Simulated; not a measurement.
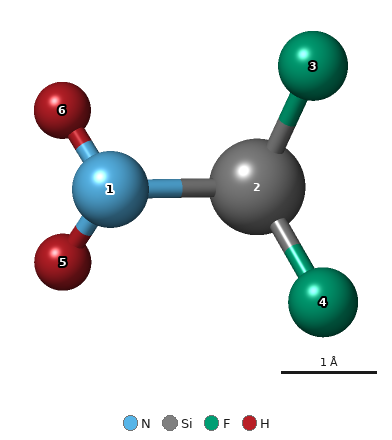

Figure 1. The input geometry (ball-and-stick view, seen on its broad side; atoms are numbered from 1 in the order of the input). Bond lengths as drawn: F–Si 1.55 to 1.57 Å, H–N 1.01 to 1.03 Å and N–Si 1.65 Å.

# Geometry relaxation, with input and output: SiNH$_{2}$F$_{2}$

The run: geometry relaxation of SiNH$_{2}$F$_{2}$, multiplicity 2, SMILES N[Si](F)F. Method and program: UKS PBE0-D4/6-31G*.

It belongs to a series of runs on one base structure; here: end point B relaxed. Figures and captions count atoms from 1; the log counts them from 0 in places.

**The input**
```yaml
crystal:
  periodic: [false, false, false]
  atoms:
    - { symbol: "N", position_ang: [-0.3026, 0.7971, -0.4027] }
    - { symbol: Si, position_ang: [0.1278, -0.7908, -0.5181] }
    - { symbol: F, position_ang: [1.5912, -0.7725, 0.0524] }
    - { symbol: F, position_ang: [-0.7357, -1.5145, 0.5461] }
    - { symbol: H, position_ang: [-1.23242, 0.90214, -0.84091] }
    - { symbol: H, position_ang: [0.30375, 1.38618, -0.9503] }
magnetization:
  spin_polarized: true
  initial_magnetization: 1
basis:
  gaussian: { orbitals: "6-31G*" }
hamiltonian:
  xc: pbe0
  dispersion: d4
relax:
  f_tol: 0.015
  max_steps: 40
```

Launch command:
```bash
dft run input.yaml --threads 1 --pin off --max-ram 2048MiB --backend cpu --events-out ev --progress --plain --runs-dir out
```

**Log**
```
The last accepted step is kept in [file] (removed where the run ends without a failure and the disk answers)
Engine: dft, aarch64-unknown-linux-gnu
Functional definition: PBE0
  parameter a = 0.25
  parameter kappa = 0.804
  parameter beta = 0.06672455060314922
  exchange = (1 - a)*pbe_x(kappa = kappa, mu = beta*pi^2/3) + a*exact_x
  correlation = pbe_c(beta = beta)
674 factors; integrals over basis functions are off by at most 3.8e-4 eV
mean field evaluation 1: about -14818.8828 eV, gradient 4.3e1 eV
mean field evaluation 2: about -14811.0446 eV, gradient 5.9e1 eV
mean field evaluation 4: about -14825.2394 eV, gradient 2.8e0 eV
mean field evaluation 8: about -14825.2797 eV, gradient 2.5e-2 eV
mean field evaluation 16: about -14825.2797 eV, gradient 8.2e-5 eV
mean field -14825.27972509 eV, -544.8189809615 hartree, gradient 8.2e-5 eV, S^2 0.751776; 0 other end points of the search recorded, 0 dependent functions left out
the calculation of the forces begins
reference -14825.27974804 eV, -544.8189818050 hartree; 21, 20 occupied and 47, 48 virtual orbitals, 674 factors
relax step   1: F+E_penalty+E_count = -14825.36132287 eV  Δ(F+E_penalty+E_count) = +0.000e0 eV  max|allowed force component| = 2.284e0 eV/Å  Δτ_max = 0.0000 Å  (27 SCF iters, accepted)
these checks for a lower state are left out or cut short: starts, cluster_reference, orbital_swaps, neighbouring_geometries, increment
674 factors; integrals over basis functions are off by at most 3.9e-4 eV
mean field -14825.55484524 eV, -544.8290914406 hartree, gradient 6.4e-5 eV, S^2 0.751920; 0 other end points of the search recorded, 0 dependent functions left out
the calculation of the forces begins
reference -14825.55486835 eV, -544.8290922899 hartree; 21, 20 occupied and 47, 48 virtual orbitals, 674 factors
relax step   2: F+E_penalty+E_count = -14825.63578147 eV  Δ(F+E_penalty+E_count) = -2.745e-1 eV  max|allowed force component| = 9.719e-1 eV/Å  Δτ_max = 0.0623 Å  (28 SCF iters, accepted)
these checks for a lower state are left out or cut short: starts, cluster_reference, orbital_swaps, neighbouring_geometries, increment
674 factors; integrals over basis functions are off by at most 4.3e-4 eV
mean field -14825.63281690 eV, -544.8319568464 hartree, gradient 1.4e-5 eV, S^2 0.751902; 0 other end points of the search recorded, 0 dependent functions left out
the calculation of the forces begins
reference -14825.63284008 eV, -544.8319576982 hartree; 21, 20 occupied and 47, 48 virtual orbitals, 674 factors
relax step   3: F+E_penalty+E_count = -14825.71306920 eV  Δ(F+E_penalty+E_count) = -7.729e-2 eV  max|allowed force component| = 3.523e-1 eV/Å  Δτ_max = 0.1997 Å  (31 SCF iters, accepted)
these checks for a lower state are left out or cut short: starts, cluster_reference, orbital_swaps, neighbouring_geometries, increment
674 factors; integrals over basis functions are off by at most 4.2e-4 eV
mean field evaluation 32: about -14825.6460 eV, gradient 3.0e-4 eV
mean field -14825.64598593 eV, -544.8324407992 hartree, gradient 1.5e-5 eV, S^2 0.752168; 0 other end points of the search recorded, 0 dependent functions left out
the calculation of the forces begins
reference -14825.64600904 eV, -544.8324416484 hartree; 21, 20 occupied and 47, 48 virtual orbitals, 674 factors
relax step   4: F+E_penalty+E_count = -14825.72643336 eV  Δ(F+E_penalty+E_count) = -1.336e-2 eV  max|allowed force component| = 5.824e-1 eV/Å  Δτ_max = 0.0737 Å  (31 SCF iters, accepted)
these checks for a lower state are left out or cut short: starts, cluster_reference, orbital_swaps, neighbouring_geometries, increment
674 factors; integrals over basis functions are off by at most 4.1e-4 eV
mean field -14825.65228407 eV, -544.8326722515 hartree, gradient 6.0e-5 eV, S^2 0.751992; 0 other end points of the search recorded, 0 dependent functions left out
the calculation of the forces begins
reference -14825.65230723 eV, -544.8326731027 hartree; 21, 20 occupied and 47, 48 virtual orbitals, 674 factors
relax step   5: F+E_penalty+E_count = -14825.73271554 eV  Δ(F+E_penalty+E_count) = -6.282e-3 eV  max|allowed force component| = 3.563e-1 eV/Å  Δτ_max = 0.0309 Å  (29 SCF iters, accepted)
these checks for a lower state are left out or cut short: starts, cluster_reference, orbital_swaps, neighbouring_geometries, increment
674 factors; integrals over basis functions are off by at most 4.2e-4 eV
mean field -14825.65391606 eV, -544.8327322261 hartree, gradient 5.3e-5 eV, S^2 0.751999; 0 other end points of the search recorded, 0 dependent functions left out
the calculation of the forces begins
reference -14825.65393922 eV, -544.8327330773 hartree; 21, 20 occupied and 47, 48 virtual orbitals, 674 factors
relax step   6: F+E_penalty+E_count = -14825.73435855 eV  Δ(F+E_penalty+E_count) = -1.643e-3 eV  max|allowed force component| = 4.988e-2 eV/Å  Δτ_max = 0.0136 Å  (28 SCF iters, accepted)
these checks for a lower state are left out or cut short: starts, cluster_reference, orbital_swaps, neighbouring_geometries, increment
674 factors; integrals over basis functions are off by at most 4.2e-4 eV
mean field -14825.65403335 eV, -544.8327365364 hartree, gradient 6.1e-5 eV, S^2 0.751997; 0 other end points of the search recorded, 0 dependent functions left out
the calculation of the forces begins
reference -14825.65405651 eV, -544.8327373875 hartree; 21, 20 occupied and 47, 48 virtual orbitals, 674 factors
relax step   7: F+E_penalty+E_count = -14825.73447862 eV  Δ(F+E_penalty+E_count) = -1.201e-4 eV  max|allowed force component| = 7.562e-3 eV/Å  Δτ_max = 0.0020 Å  (22 SCF iters, accepted)
674 factors; integrals over basis functions are off by at most 4.2e-4 eV
mean field evaluation 64: about -14825.6540 eV, gradient 5.2e-4 eV
```

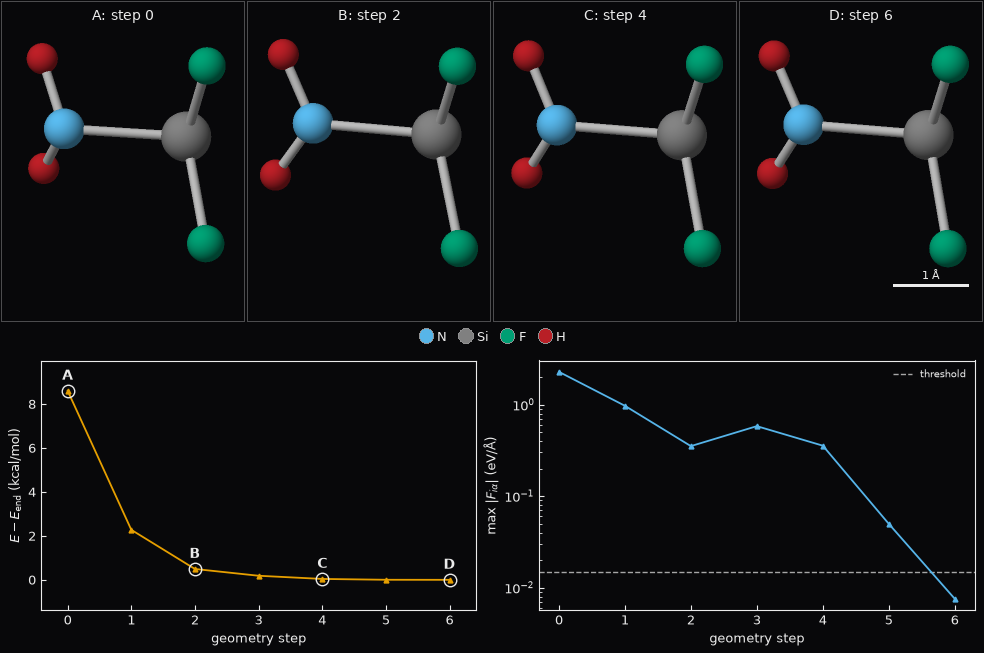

Figure 2. Frames of the relaxation (ball-and-stick view, seen at a tilt) above the curves, on which the letters mark them (the first geometry is step 0 here and step 1 in the log).

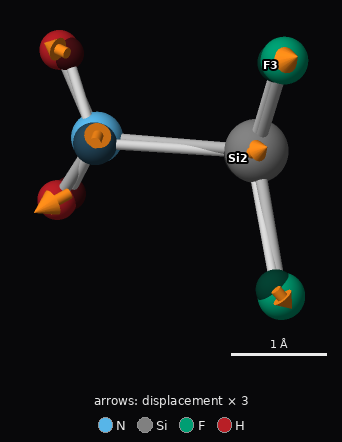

Figure 3. Start (faint) and end (solid) with the displacements as orange arrows, magnified 3 times (ball-and-stick view, seen at a tilt). The two geometries are laid on each other by the best rigid fit. The largest moves after the best rigid fit, 0.15 Å, are those of N1 and H5. Largest moves by element: H 0.15 Å, N 0.15 Å, F 0.13 Å, Si 0.09 Å. Among the contacts that change: N1–Si2 1.649 → 1.720 Å, Si2–F4 1.550 → 1.606 Å, Si2–F3 1.571 → 1.606 Å, N1–H5 1.033 → 1.012 Å. Among the angles that change: Si2–N1–H5 107.6° → 118.7°, Si2–N1–H6 111.6° → 118.6°, H5–N1–H6 104.6° → 111.1°. After 6 geometry steps the energy has fallen by 8.61 kcal/mol. Largest force component: 2.3 eV/Å at the start, 0.0076 eV/Å at the end. (Atoms are counted from 1 in the order of the input.)

```
mean field -14825.65403335 eV, -544.8327365364 hartree, gradient 6.1e-5 eV, S^2 0.751997; 1 other end points of the search recorded, 0 dependent functions left out
the calculation of the forces begins
reference -14825.65405651 eV, -544.8327373875 hartree; 21, 20 occupied and 47, 48 virtual orbitals, 674 factors
Total energy: -14825.73450178 eV, -544.8356936967 hartree
Atom 0 at    -0.319193     0.799900    -0.552524 Å, force    -0.005091    -0.000300    -0.002715 eV/Å
Atom 1 at     0.193317    -0.839984    -0.481037 Å, force     0.001951     0.003229    -0.000960 eV/Å
Atom 2 at     1.681052    -0.834711     0.123251 Å, force     0.003033     0.001772    -0.001911 eV/Å
Atom 3 at    -0.789842    -1.589592     0.543476 Å, force    -0.006706    -0.001027     0.002123 eV/Å
Atom 4 at    -1.294570     0.996251    -0.739056 Å, force    -0.000749    -0.005940     0.003319 eV/Å
Atom 5 at     0.281266     1.475756    -1.007621 Å, force     0.007562     0.002266     0.000144 eV/Å
Dipole moment:    -0.194361     0.388357    -0.444595 e Å
```

**Trajectory as extended XYZ (Å, eV, eV/Å), 7 frames, from step=1 to step=7**
```
6
Properties=species:S:1:pos:R:3:forces:R:3 step=1 energy=-14825.36132
N    -0.3026    0.7971   -0.4027   -1.9481   2.2842  -1.1496
Si    0.1278   -0.7908   -0.5181    1.0739  -1.2702  -0.9308
F     1.5912   -0.7725    0.0524    1.6604  -0.3590   0.1934
F    -0.7357   -1.5145    0.5461   -1.4972  -1.4815   1.3274
H    -1.2324    0.9021   -0.8409    0.3023   0.3217   0.5697
H     0.3038    1.3862   -0.9503    0.4087   0.5049  -0.0100
6
Properties=species:S:1:pos:R:3:forces:R:3 step=2 energy=-14825.63578
N    -0.3214    0.8209   -0.4436   -0.8161   0.9719  -0.7732
Si    0.1473   -0.8054   -0.4873    0.5473  -0.4243  -0.5207
F     1.6347   -0.8149    0.0664    0.7741  -0.1191   0.1140
F    -0.7482   -1.5679    0.5586   -0.7838  -0.7035   0.6969
H    -1.2594    0.9444   -0.8380    0.2109   0.1641   0.3303
H     0.2991    1.4304   -0.9696    0.0676   0.1110   0.1528
6
Properties=species:S:1:pos:R:3:forces:R:3 step=3 energy=-14825.71307
N    -0.3302    0.7890   -0.6182   -0.0544  -0.0266   0.2032
Si    0.2004   -0.8367   -0.4836   -0.1592  -0.3523   0.2488
F     1.6731   -0.8325    0.1671   -0.0898   0.1011  -0.0884
F    -0.7736   -1.6336    0.5356    0.1659   0.3500  -0.2938
H    -1.3084    1.0528   -0.6776    0.2189  -0.1185  -0.0492
H     0.2908    1.4685   -1.0368   -0.0814   0.0463  -0.0207
6
Properties=species:S:1:pos:R:3:forces:R:3 step=4 energy=-14825.72643
N    -0.3176    0.8000   -0.5572    0.1598  -0.5118   0.0324
Si    0.1987   -0.8577   -0.4941   -0.1230   0.5824   0.1647
F     1.6778   -0.8230    0.1317    0.0155  -0.0829  -0.0557
F    -0.7946   -1.5805    0.5399   -0.0012  -0.0785  -0.0380
H    -1.2958    0.9953   -0.7218   -0.0334   0.0406  -0.0540
H     0.2836    1.4737   -1.0120   -0.0177   0.0501  -0.0493
6
Properties=species:S:1:pos:R:3:forces:R:3 step=5 energy=-14825.73272
N    -0.3231    0.8066   -0.5425    0.3563   0.0107   0.0039
Si    0.1898   -0.8333   -0.4773    0.0347  -0.0721  -0.0353
F     1.6802   -0.8368    0.1209   -0.0109   0.0234   0.0037
F    -0.7868   -1.5957    0.5432   -0.0189   0.0153   0.0194
H    -1.2901    0.9946   -0.7460   -0.3013   0.0678  -0.0500
H     0.2820    1.4722   -1.0119   -0.0599  -0.0451   0.0584
6
Properties=species:S:1:pos:R:3:forces:R:3 step=6 energy=-14825.73436
N    -0.3187    0.7989   -0.5528   -0.0230   0.0499  -0.0312
Si    0.1934   -0.8412   -0.4813    0.0020   0.0187  -0.0088
F     1.6804   -0.8350    0.1240    0.0150  -0.0002  -0.0015
F    -0.7889   -1.5904    0.5438   -0.0175  -0.0070   0.0079
H    -1.2941    0.9982   -0.7391    0.0165  -0.0293   0.0152
H     0.2801    1.4772   -1.0082    0.0070  -0.0321   0.0184
6
Properties=species:S:1:pos:R:3:forces:R:3 step=7 energy=-14825.73448
N    -0.3192    0.7999   -0.5525   -0.0051  -0.0003  -0.0027
Si    0.1933   -0.8400   -0.4810    0.0020   0.0032  -0.0010
F     1.6811   -0.8347    0.1233    0.0030   0.0018  -0.0019
F    -0.7898   -1.5896    0.5435   -0.0067  -0.0010   0.0021
H    -1.2946    0.9963   -0.7391   -0.0007  -0.0059   0.0033
H     0.2813    1.4758   -1.0076    0.0076   0.0023   0.0001
```

**Key numbers**

| quantity | value |
| --- | --- |
| outcome | converged |
| total energy | −14825.7345 eV |
| mean-field energy | −14825.6541 eV |
| ⟨S²⟩ | 0.752 |
| largest force (length of the vector) at the end | 0.008 eV/Å |
| hardware | 1 thread of Arm Neoverse V2, 24 GiB of memory available, shared host |
| wall time | 25 s |
| peak memory | 0.16 GiB |
